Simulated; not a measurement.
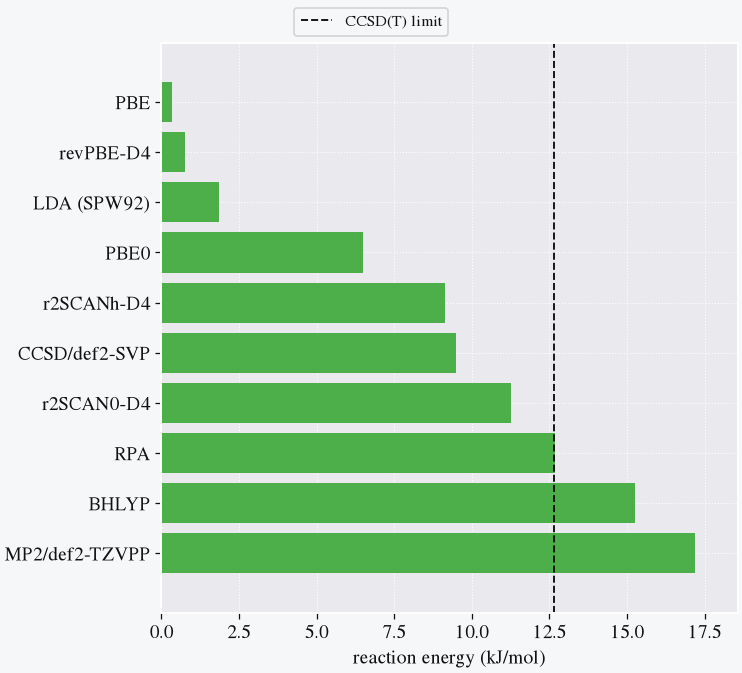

Electronic reaction energy of CH₄S₂Si (C[SiH]1SS1) + BH₃O (BO) → BSiH₃S₂O (OB[SiH]1SS1) + CH₄ (C) (SMILES in brackets) at several levels (functionals in def2-TZVPP unless a basis is named), isolated molecules at PBE0-D4 triple-zeta geometries, minima by their frequencies, no zero-point or thermal terms. The line is frozen-core CCSD(T) at the basis limit (MP2 extrapolated from triple and quadruple zeta, plus CCSD(T) less MP2 in a smaller set). RPA holds a correlation term that converges slowly with the basis, so part of the distance to the limit is basis error. No dispersion term is added to PBE, PBE0 and BHLYP. The distance of CCSD/def2-SVP and MP2/def2-TZVPP to the limit includes basis error.

> What range do the values span, the line included?

From 0.3 kJ/mol (PBE) to 17.2 kJ/mol (MP2/def2-TZVPP).

> Give the values.

```tsv
level	kJ/mol	less CCSD(T) limit
PBE	0.3	−12.3
revPBE-D4	0.8	−11.9
LDA (SPW92)	1.8	−10.8
PBE0	6.5	−6.1
r2SCANh-D4	9.1	−3.5
CCSD/def2-SVP	9.5	−3.1
r2SCAN0-D4	11.3	−1.4
RPA	12.7	0.1
BHLYP	15.2	2.6
MP2/def2-TZVPP	17.2	4.6
CCSD(T) limit	12.6	0.0
```

Note: one conformer of each flexible molecule.
